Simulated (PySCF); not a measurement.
```xyz
3
charge 0, multiplicity 1
B     0.1906    0.9987   -0.4895
O    -0.6670    0.8637   -1.3233
Cl    1.3883    1.1870    0.6742
```

Work out the structure from the coordinates.

Formula BClO. This geometry has C∞v symmetry. All atoms lie on one line. Coordination: 1 B linear.

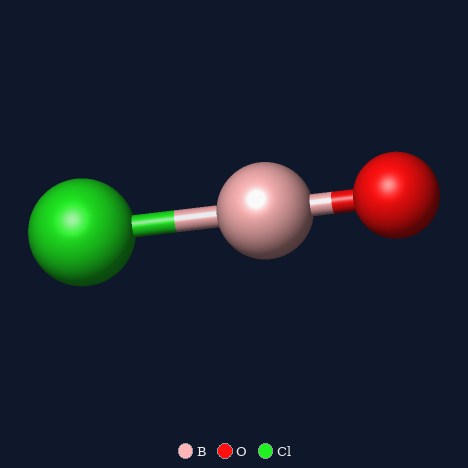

The picture comes from a calculation with PySCF.

The PBE0-D4/def2-TZVP vibrational analysis behind this (3 atoms in its input) took 21 s of wall time on 4 threads of Arm Neoverse V1. The host was shared with other jobs.
